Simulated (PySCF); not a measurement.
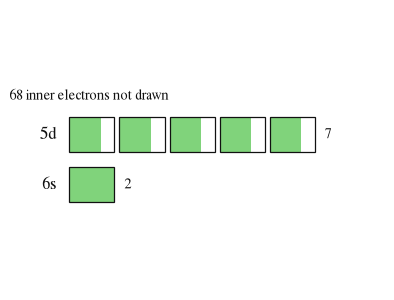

**Figure 1.** The outer shells of the nominal configuration: a box for each of the 2l + 1 orbitals, shaded by the share of the shell that is filled, with the electron count at the right.

# Run report: Ir, atomic calculation

Ir, configuration 1s2 2s2 2p6 3s2 3p6 3d10 4s2 4p6 4d10 4f14 5s2 5p6 5d7 6s2, multiplicity 4. Computed at this level: unrestricted MN15, x2c-SVPall, spin-free X2C-1e, Gaussian nucleus (PySCF).

**Input file**
```python
from pyscf import gto, scf, dft, mp, cc
import basis_set_exchange as bse
mol = gto.M(atom="Ir 0 0 0", charge=0, spin=3, symmetry="D2h",
            basis=gto.basis.parse(bse.get_basis("x2c-SVPall", elements=["Ir"], fmt="nwchem")),
            nucmod="G")
mf = dft.UKS(mol, xc="MN15").sfx2c1e()
mf.irrep_nelec = {'Ag': (12, 11), 'B1g': (3, 3), 'B2g': (3, 2), 'B3g': (3, 2), 'Au': (1, 1), 'B1u': (6, 6), 'B2u': (6, 6), 'B3u': (6, 6)}
mf.kernel()
```

The script is an equivalent of what the driver set up; the driver started from orbitals of its own, so the log can be shorter than this script's would be, and it computed the properties (radii, ⟨L²⟩, response) afterwards. It held the occupations shell by shell, which the script's counts by irreducible representation don't always enforce.

Hardware: 1 CPU thread, shared host.

**Output (extracts)**
```
damping factor = 0
level_shift factor = 0
DIIS = <class 'pyscf.scf.diis.CDIIS'>
diis_start_cycle = 1
diis_space = 10
diis_damp = 0
SCF conv_tol = 1e-09
SCF conv_tol_grad = None
number electrons alpha = 40  beta = 37
XC functionals = MN15
    H. S. Yu, X. He, S. L. Li, and D. G. Truhlar.,  Chem. Sci. 7, 5032-5051 (2016)
    H. S. Yu, X. He, S. L. Li, and D. G. Truhlar.,  Chem. Sci. 7, 5032-5051 (2016)
cycle= 1 E= -17840.5137243038  delta_E= -0.0263  |g|= 0.204  |ddm|= 0.379
cycle= 2 E= -17840.5158372426  delta_E= -0.00211  |g|= 0.123  |ddm|= 0.257
cycle= 3 E= -17840.518474917  delta_E= -0.00264  |g|= 0.0148  |ddm|= 0.0904
cycle= 4 E= -17840.5185565198  delta_E= -8.16e-05  |g|= 0.000947  |ddm|= 0.028
cycle= 5 E= -17840.518557977  delta_E= -1.46e-06  |g|= 7.35e-05  |ddm|= 0.0083
cycle= 6 E= -17840.5185579844  delta_E= -7.4e-09  |g|= 1.35e-05  |ddm|= 0.000538
cycle= 7 E= -17840.518557985  delta_E= -5.68e-10  |g|= 2.02e-06  |ddm|= 0.000221
converged SCF energy = -17840.518557985  <S^2> = 3.7553758  2S+1 = 4.002687
```

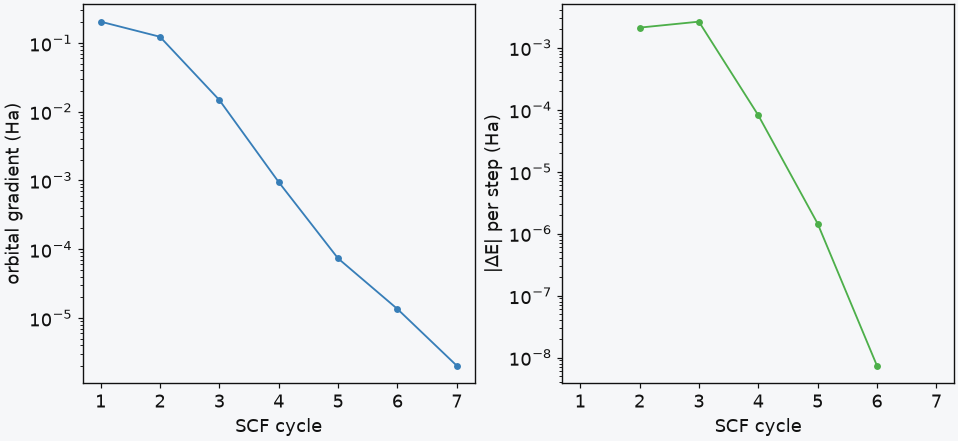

**Figure 2.** Convergence: orbital gradient and change of the energy from step to step (the smallest changes aren't drawn) against the SCF cycle. The residual falls at every step. It goes from 0.20 to 2.0×10⁻⁶ in 7 steps.

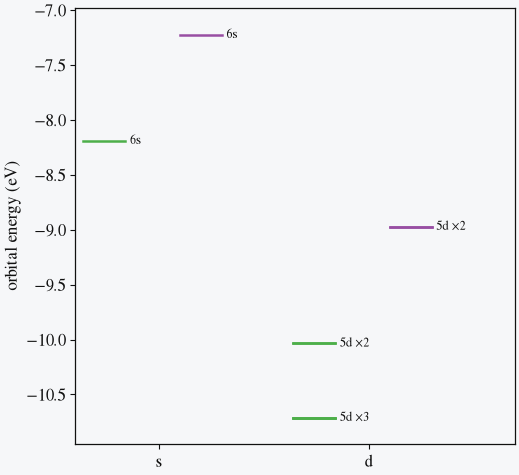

**Figure 3.** Orbital energies of the mean field, from the top down to −10.7 eV, by angular momentum, α spin at the left of each column and β at the right; ×n counts the orbitals under one label. The highest filled orbital is 6s β at −7.22 eV, the lowest empty one d β at −3.28 eV.

**Summary**

| quantity | value |
| --- | --- |
| outcome | converged |
| total energy | −17840.5186 hartree |
| ⟨S²⟩ | 3.755 |
| ⟨L²⟩ | 12.00 |
| SCF iterations | 7 |
| CPU time | 8.6 s (integrals apart) |
